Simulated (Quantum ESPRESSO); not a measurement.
# Dipole at the next field: Ti2NO2 MXene, 1 layer

How the rows were computed: Quantum ESPRESSO 7.5, PBE, GBRV ultrasoft; sawtooth field along the normal with dipole correction, ions clamped, threshold 1e-9 Ry; cell area 7.787 Å².

```tsv
field (V/Å)	dipole (e Å a cell)
0	0.00000
0.1	0.02351
0.2	0.04705
```

To predict: What is the dipole at 0.4 V/Å, and what electrostatic thickness 4πα/A follows from the rows?

By hand: The slope is (0.04705 − (0.00000))/0.2 = 0.2352 e Å²/V, so 4πα/A = 180.95 × 0.2352/7.787 = 5.47 Å. Linear response gives p = 0.00000 + 0.2352 × (0.4) = 0.09410 e Å; a parabola through the three rows gives 0.09422.

**Check.** p = 0.09410 e Å. The line misses by 0.0 % of the induced dipole and the parabola by 0.1 %. The response is linear over this range.

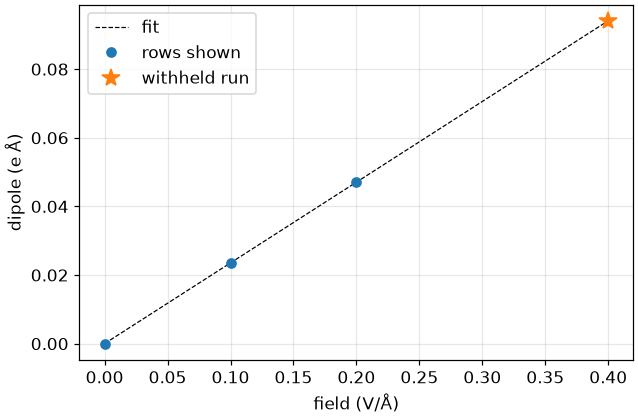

The rows shown, the fit and the withheld run.

Caveats: Electrons alone respond; local and semilocal functionals tend to overscreen.

Wall times in the study that this comes from, which may hold more runs than are used here (Quantum ESPRESSO's pw.x, SCF, PBE, Ti2NO2, 5 atoms, k-mesh 12×12×1, cutoff 40 Ry): 4 runs, 82 s to 1.9 min each, on 4 MPI ranks of Arm Neoverse V1, shared host.

[Logs are printed without paths, hosts, clocks, repeated set-up lines and the standing remarks that a program may print on its own settings, such as how far it seeks lower states.]
